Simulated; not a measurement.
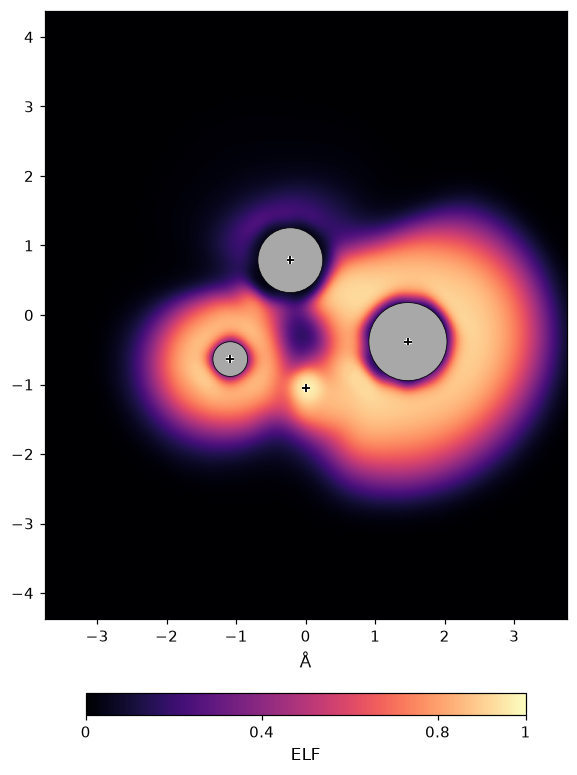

The ELF on a plane through atoms (crosses mark nuclei in the plane; grey discs cover the cores).

Theory: RKS PBE0-D4/def2-TZVPP.

Candidates:
A. H$_{5}$OPSi···H$_{2}$
B. C$_{3}$H$_{9}$Al
C. BFH$_{4}$O$_{2}$S

Which candidate gave the map?

Answer. Candidate C: BFH$_{4}$O$_{2}$S on the plane of atoms B1, S6 and H5, which holds B, F, H and S. F2···H5 (1.17 Å): the ELF climbs to about 0.90 towards the hydrogen, whose own shell it is. B–S (2.06 Å): the ELF peaks at about 0.90 between the atoms: a shared electron pair.

Time and hardware: 3 timed runs behind this (PBE0-D4/def2-TZVPP) took 1.8 to 2.9 s of wall time each, on 4 threads of various Arm Neoverse and Intel Xeon processors. Shared hosts; development build.
